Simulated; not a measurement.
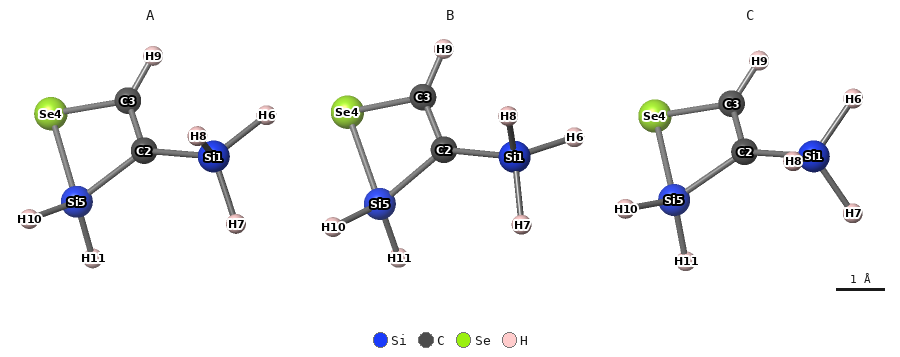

3 geometries from one relaxation of C₂H₆SeSi₂, in shuffled order. The picture is a ball-and-stick view, seen at a tilt.

The start comes from PBE-D4/def2-SVP.

Method: RKS PBE0-D4/def2-TZVP. Settings: force threshold 0.005 eV/Å; at most 150 steps.

Order the frames from highest to lowest energy.

B, A, C. They are steps 0, 11, 22, at +0.096 eV, +0.025 eV relative to the last. Over 20 accepted moves (22 points after the start) the energy falls by 0.096 eV. Largest force component: 0.65 eV/Å at the start, 0.0026 eV/Å at the end. The line search rejected the trial steps at points 7, 15 of the run, counted from 0. The largest move after the best rigid fit is that of H6, 1.08 Å. Largest moves by element: H 1.08 Å, C 0.29 Å, Se 0.23 Å, Si 0.21 Å. Some distances before and after: Se4–Si5 2.341 → 2.307 Å, C2–C3 1.368 → 1.347 Å, Si1–H6 1.507 → 1.488 Å, Si5–H10 1.503 → 1.484 Å. Among the angles between lasting bonds that change: Si1–C2–Si5 136.0° → 138.4°, Si1–C2–C3 128.0° → 125.6°, C2–Si1–H6 111.3° → 109.2°. Among other motions, torsion angles change about Si1–C2 by about 55°. Cost: 3.5 min on 4 threads of Arm Neoverse N1, with other jobs on the host.
